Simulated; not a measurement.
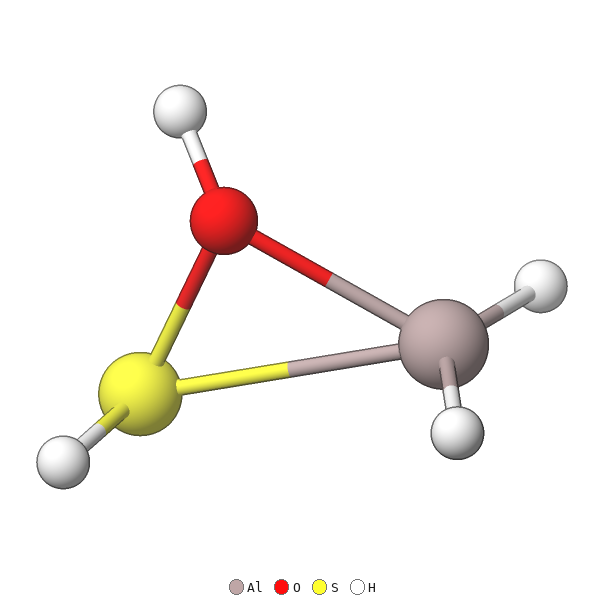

The species has charge +1 and is a spin singlet. The geometry was computed by an optimisation with PBE0-D4/def2-TZVP. No frequency run is at hand to confirm it as a minimum. Properties computed with RKS PBE0-D4/def2-TZVPP.

> Give the HOMO–LUMO gap at this level.

6.09 eV.

> Give the HOMO energy (Kohn–Sham orbital) at this level.

−13.91 eV.

> What is the dispersion correction?

−8.5 kJ/mol.

Timing: the PBE0-D4/def2-TZVPP run behind this (7 atoms in its input) took 1.6 s of wall time on 2 threads of Intel Xeon Platinum 8488C. The host was shared, and the program was a development build.
